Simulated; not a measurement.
# F4H3OW: the cost of one run

All numbers below are computed with an electronic-structure code (UKS B3LYP/def2-SVP).

**1. The starting structure**

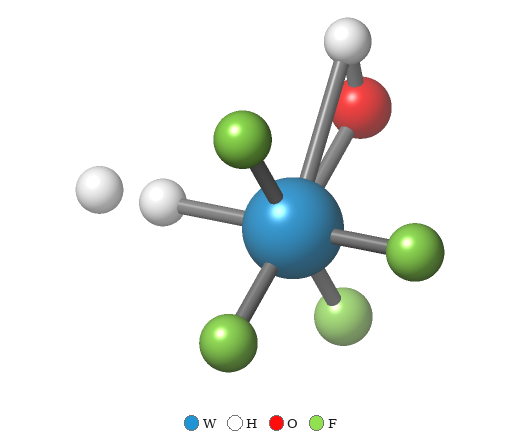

The starting structure, seen from a chosen angle (tungsten blue, hydrogen white, oxygen red, fluorine green).

Structure file:

```xyz
9

W     0.0000    0.0000    0.0000
H     0.0000    0.0000    1.9700
O     1.9400    0.0000    0.0000
H     2.2771   -0.9519   -0.0197
F     0.0000    1.8500    0.0000
F    -1.8500    0.0000    0.0000
F     0.0000   -1.8500    0.0000
F     0.0000    0.0000   -1.8500
H     0.0000    0.0000    2.9300
```

**2. A restrained relaxation towards end A**

Springs on the bonds that form and break draw the guess towards this end; the thresholds are loose.

Contents of input.yaml:

```yaml
crystal:
  periodic: [false, false, false]
  atoms:
    - { symbol: W, position_ang: [0.0, 0.0, 0.0] }
    - { symbol: H, position_ang: [0.0, 0.0, 1.97] }
    - { symbol: O, position_ang: [1.94, 0.0, 0.0] }
    - { symbol: H, position_ang: [2.2771, -0.9519, -0.0197] }
    - { symbol: F, position_ang: [0.0, 1.85, 0.0] }
    - { symbol: F, position_ang: [-1.85, 0.0, 0.0] }
    - { symbol: F, position_ang: [0.0, -1.85, 0.0] }
    - { symbol: F, position_ang: [0.0, 0.0, -1.85] }
    - { symbol: H, position_ang: [0.0, 0.0, 2.93] }
magnetization:
  spin_polarized: true
  initial_magnetization: 1
basis:
  gaussian: { orbitals: def2-SVP }
hamiltonian:
  xc: b3lyp
relax:
  f_tol: 0.15
  max_steps: 25
  restrain:
    - { distance: [1, 8], at: 1.86, k: 30.0 }
    - { distance: [0, 1], at: 1.72, k: 30.0 }
```

Started as:

```bash
$ dft run input.yaml --threads 4 --pin off --max-ram 5120MiB --backend cpu --events-out ev --progress --plain --runs-dir out
```

Q: Estimate wall time and peak memory on 4 threads of Intel Xeon Platinum 8375C at 2.90GHz (Ice Lake), shared host.

About 51 s, with a peak of 0.45 GiB.
